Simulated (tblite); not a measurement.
**C$_{4}$H$_{7}$Si (charge +1): frequency calculation**

C$_{4}$H$_{7}$Si, charge +1, SMILES C1=[Si+]CCC1, computed with GFN2-xTB harmonic vibrations, gas phase (tblite 0.8.0).

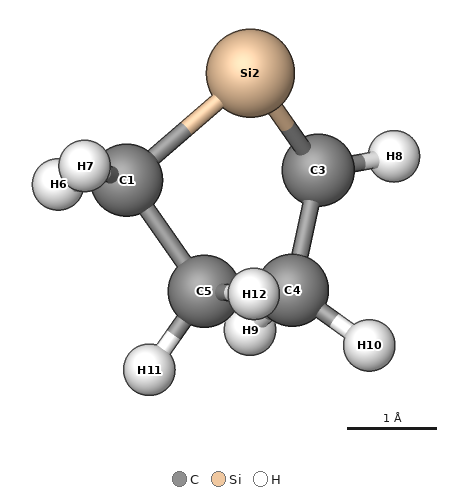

*The input geometry (ball-and-stick view, seen at a tilt; atoms are numbered from 1 in the order of the input).*

Bond lengths as drawn: C–C 1.47 to 1.54 Å, C–H 1.08 to 1.10 Å and C–Si 1.81 to 1.91 Å.

Input file
```
{"job": {"kind": "ir", "xc": "GFN2-xTB", "basis": "xTB"}, "charge": 1, "multiplicity": 1}
C     -0.120419    -1.408707    -0.242178
Si    -0.228746    -0.038265     1.080558
C      0.746447     1.154531     0.125165
C      1.678731     0.342742    -0.674776
C      1.359339    -1.165389    -0.594297
H     -0.775537    -1.237462    -1.098731
H     -0.289101    -2.419735     0.121597
H      1.009021     2.178714     0.350093
H      1.471121     0.696224    -1.697162
H      2.739988     0.547462    -0.510806
H      1.605030    -1.657709    -1.533995
H      1.979615    -1.608922     0.185964
```

The first line tells a small driver script what to run in tblite; the rest is the geometry in Å.

Launch command:
```bash
OMP_NUM_THREADS=1 python <driver script> task.json out
```

The program's output
```
mode    cm-1     km/mol
  1     204.5      5.30
  2     236.6     19.07
  3     329.6     39.97
  4     523.0      3.77
  5     685.0     29.91
  6     691.8     50.95
  7     781.7     54.39
  8     807.6     17.71
  9     874.2     55.53
 10     889.5     12.82
 11     922.8      1.43
 12     984.9     56.57
 13    1016.0     12.20
 14    1079.8     25.93
 15    1099.4      1.84
 16    1148.3      1.61
 17    1157.0    147.58
 18    1223.7      3.76
 19    1274.6     11.76
 20    1311.7      9.77
 21    1369.6     70.98
 22    1412.8      9.60
 23    1480.3      7.70
 24    2859.8     23.32
 25    2963.8      8.83
 26    2973.6      4.18
 27    2996.2      7.66
 28    3021.9      2.66
 29    3026.1      3.62
 30    3064.5     15.37
ZPE 253.670  H(298)-E 269.984  G(298)-E 179.213 kJ/mol  S 304.45 J/(mol K)
```

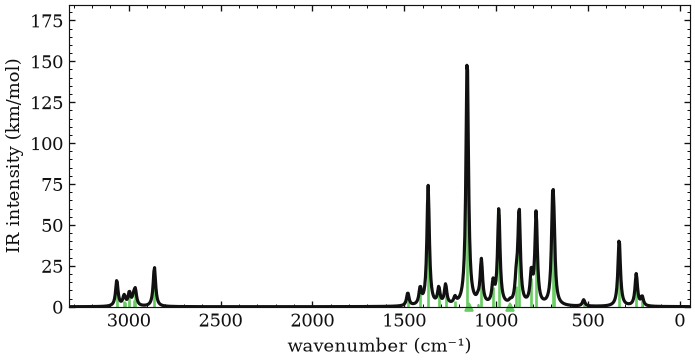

*Harmonic infrared spectrum, unscaled: sticks (degenerate modes added up, dark ones marked on the axis) with a Lorentzian envelope of 16 cm⁻¹ full width, scaled to the tallest stick.*

30 modes from 204 to 3064 cm⁻¹, none imaginary. The strongest line is at 1157 cm⁻¹ (148 km/mol).

Key numbers

- outcome: converged
- total energy: −362.5294 eV
- zero-point energy: 60.6290 kcal/mol
- hardware: 1 CPU thread, shared host
- peak memory: 0.48 GiB

Time and hardware: the GFN2-xTB harmonic vibrations run behind this (12 atoms in its input) took 0.35 s on one thread of Arm Neoverse V1. The machine was shared with other jobs, which can slow a run.
